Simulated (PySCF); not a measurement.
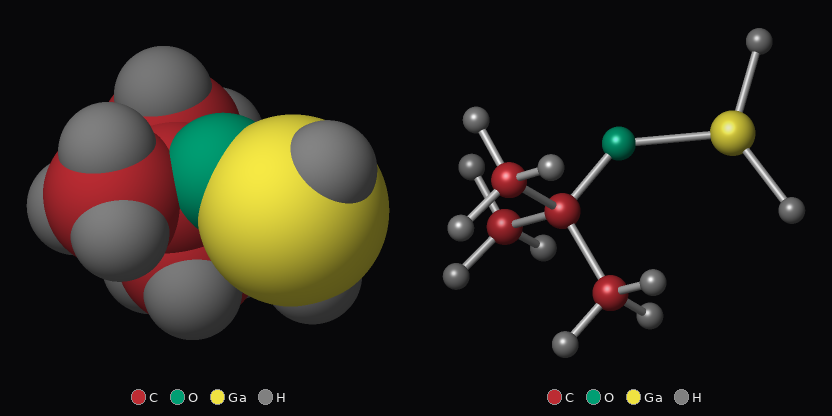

Both panels show the same species.

The geometry was computed by an optimisation with PBE0-D3(BJ)/def2-SVP. No frequency run is at hand to confirm it as a minimum.

**What is the molecular formula?**

C₄H₁₁GaO, 17 atoms: 4 carbon, 11 hydrogen, 1 gallium and 1 oxygen.

**Give a SMILES string for it.**

CC(C)(C)[O][GaH2]

**How many bonds of each kind are drawn?**

9 C–H, 3 C–C, 2 Ga–H, 1 C–O, 1 Ga–O.

Run time: the PBE0-D3(BJ)/def2-SVP geometry optimisation behind this (17 atoms in its input) needed 82 s of wall time on one thread (processor not recorded).
